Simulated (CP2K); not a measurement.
# C2H5Si (SMILES C=C[SiH2]) at GFN1-xTB

Aim: the vertical doublet–quartet gap of C2H5Si at GFN1-xTB, from 2 runs. 

Program for the calculation: CP2K 2026.2.

3 further runs of the same task are left out: 1 that didn't finish, 2 set aside as unsound or not needed. Runs told in other sessions of the task aren't counted.

### 1 The molecule

The species is C2H5Si (8 atoms), meant as a doublet with charge 0. As SMILES, `C=C[SiH2]`. The shape is that of a PBE0-D4/def2-TZVP optimisation.

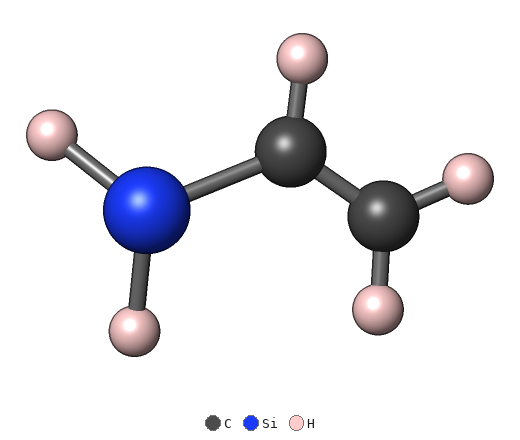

The structure, seen from a chosen angle (carbon dark grey, silicon blue, hydrogen pink).

### 2 The energy at GFN1-xTB

Input file run.inp:

```
&GLOBAL
    PROJECT run
    RUN_TYPE ENERGY
    PRINT_LEVEL MEDIUM
&END GLOBAL

&FORCE_EVAL
    METHOD Quickstep
    &DFT
        MULTIPLICITY 2
        UNRESTRICTED_KOHN_SHAM T
        ! Quickstep
        &QS
            METHOD XTB
            EPS_DEFAULT 1.0E-10
            &XTB
                GFN_TYPE 1
                CHECK_ATOMIC_CHARGES F
            &END XTB
        &END QS
        &POISSON
            PERIODIC NONE
            POISSON_SOLVER ANALYTIC
        &END POISSON
        ! SCF settings
        &SCF
            SCF_GUESS ATOMIC
            EPS_SCF 1.0E-06
            MAX_SCF 80
            ADDED_MOS 8
            &DIAGONALIZATION
                ALGORITHM STANDARD
            &END DIAGONALIZATION
            &MIXING
                METHOD DIRECT_P_MIXING
                ALPHA 0.4
            &END MIXING
        &END SCF
        ! extra output
        &PRINT
            &MOMENTS
                PERIODIC F
                REFERENCE COM
                MAX_MOMENT 1
            &END MOMENTS
            &MO ON
                ENERGIES T
                OCCUPATION_NUMBERS T
                NDIGITS 6
                &EACH
                    QS_SCF 0
                &END EACH
                ADD_LAST NUMERIC
            &END MO
            &HIRSHFELD OFF
            &END HIRSHFELD
        &END PRINT
    &END DFT
    ! structure
    &SUBSYS
        &CELL
            ABC 10.7 11.6 11.4
            PERIODIC NONE
        &END CELL
        &COORD
            C     -0.408600     0.930200    -0.877900
            C     -0.357700     0.348900     0.326600
            Si     0.886400    -0.913500     0.807600
            H      0.266200     0.644900    -1.679900
            H     -1.129000     1.708400    -1.111700
            H     -1.056700     0.689200     1.089200
            H      1.531500    -1.544100    -0.375100
            H      0.360000    -1.921200     1.765400
        &END COORD
        &TOPOLOGY
            &CENTER_COORDINATES
            &END CENTER_COORDINATES
        &END TOPOLOGY
    &END SUBSYS
&END FORCE_EVAL
```

Command:

```bash
OMP_NUM_THREADS=1 cp2k.psmp run.inp > run.out
```

What it wrote:

```text
CP2K| version string:                                       CP2K version 2026.2
[...]
 GLOBAL| Method name                                                        CP2K
[...]
 GLOBAL| Run type                                                         ENERGY
[...]
                             - Atoms:                                          8
[...]
                             - Spherical basis functions:                     27
[...]
 Number of electrons:                                                          9
[...]
     1 P_Mix/Diag. 0.40E+00    0.0     0.13355979        -8.6430484477 -8.64E+00
[...]
    11 DIIS/Diag.  0.28E-06    0.0     0.00000031        -8.6510332759 -3.44E-12
  *** SCF run converged in    11 steps ***
[...]
 TB_DIPOLE| Moment [Debye]          0.13761478       0.26346772       0.12123973
 TB_DIPOLE| Derivative [a.u.]       0.00000000       0.00000000       0.00000000
[...]
 ENERGY| Total FORCE_EVAL ( QS ) energy [hartree]             -8.651033275934104
[...]
```

Run time: 0.82 s. Hardware: 1 thread of Intel Xeon 6975P-C (Granite Rapids), shared host; peak memory 0.2 GiB.

### 3 The quartet

Input file job.inp:

```
&GLOBAL
   PROJECT job
   RUN_TYPE ENERGY
   PRINT_LEVEL MEDIUM
&END GLOBAL

&FORCE_EVAL
   METHOD QUICKSTEP
   &DFT
      CHARGE 0
      MULTIPLICITY 4
      SPIN_POLARIZED T
      &QS
         METHOD XTB
         EPS_DEFAULT 1.0E-10
         &XTB
            GFN_TYPE 1
            CHECK_ATOMIC_CHARGES F
         &END XTB
      &END QS
      &POISSON
         PERIODIC NONE
         POISSON_SOLVER ANALYTIC
      &END POISSON
      &SCF
         SCF_GUESS ATOMIC
         EPS_SCF 1.0E-06
         MAX_SCF 80
         ADDED_MOS 8
         &DIAGONALIZATION
            ALGORITHM STANDARD
         &END DIAGONALIZATION
         &MIXING
            METHOD DIRECT_P_MIXING
            ALPHA 0.4
         &END MIXING
      &END SCF
      &PRINT
         &MOMENTS
            PERIODIC F
            REFERENCE COM
            MAX_MOMENT 1
         &END MOMENTS
         &MO ON
            ENERGIES T
            OCCUPATION_NUMBERS T
            NDIGITS 6
            &EACH
               QS_SCF 0
            &END EACH
            ADD_LAST NUMERIC
         &END MO
         &HIRSHFELD OFF
         &END HIRSHFELD
      &END PRINT
   &END DFT
   &SUBSYS
      &CELL
         ABC [angstrom] 10.7 11.6 11.4
         PERIODIC NONE
      &END CELL
      &COORD
         C     -0.408600     0.930200    -0.877900
         C     -0.357700     0.348900     0.326600
         Si     0.886400    -0.913500     0.807600
         H      0.266200     0.644900    -1.679900
         H     -1.129000     1.708400    -1.111700
         H     -1.056700     0.689200     1.089200
         H      1.531500    -1.544100    -0.375100
         H      0.360000    -1.921200     1.765400
      &END COORD
      &TOPOLOGY
         &CENTER_COORDINATES
         &END CENTER_COORDINATES
      &END TOPOLOGY
   &END SUBSYS
&END FORCE_EVAL
```

Command:

```bash
OMP_NUM_THREADS=1 cp2k.psmp -i job.inp > job.out 2>&1
```

What it wrote:

```text
CP2K| version string:                                       CP2K version 2026.2
[...]
 GLOBAL| Method name                                                        CP2K
[...]
 GLOBAL| Run type                                                         ENERGY
[...]
                             - Atoms:                                          8
[...]
                             - Spherical basis functions:                     27
[...]
 Number of electrons:                                                         10
[...]
     1 P_Mix/Diag. 0.40E+00    0.0     0.22253452        -8.4573206347 -8.46E+00
[...]
    12 DIIS/Diag.  0.20E-06    0.0     0.00000076        -8.4651660260 -1.90E-11
  *** SCF run converged in    12 steps ***
[...]
 TB_DIPOLE| Moment [Debye]          0.01391226       0.18950874       0.44237540
 TB_DIPOLE| Derivative [a.u.]       0.00000000       0.00000000       0.00000000
[...]
 ENERGY| Total FORCE_EVAL ( QS ) energy [hartree]             -8.465166025986171
[...]
```

Wall time 0.82 s (1 thread of Intel Xeon 6975P-C (Granite Rapids), shared host); peak memory 0.2 GiB.

### 4 What came out

At GFN1-xTB:

| quantity | value |
| --- | --- |
| doublet: total energy | -8.65103 Eh |
| doublet: dipole moment (from atomic charges alone) | 0.32 D |
| doublet: HOMO energy (highest over α and β) | -8.80 eV |
| doublet: LUMO energy (lowest over α and β) | -8.80 eV |
| doublet: dispersion energy | -5.86 kJ/mol |
| quartet: total energy | -8.46517 Eh |
| quartet: dipole moment (from atomic charges alone) | 0.48 D |
| quartet: HOMO energy (highest over α and β) | -6.81 eV |
| quartet: dispersion energy | -5.86 kJ/mol |
| vertical energy of the quartet above the doublet | 5.058 eV |

The method runs without spin polarisation, so open shells lack the exchange term that lowers high spin: such gaps come out too high and can have the wrong sign. At this shape the quartet lies 5.06 eV (117 kcal/mol) above the doublet. The dipole (doublet) comes from point charges on the atoms alone, without atomic dipoles, so it is partial. HOMO and LUMO (doublet) coincide because both belong to a partly filled level; that is no closing of a gap. The dipole (quartet) comes from point charges on the atoms alone, without atomic dipoles, so it is partial.
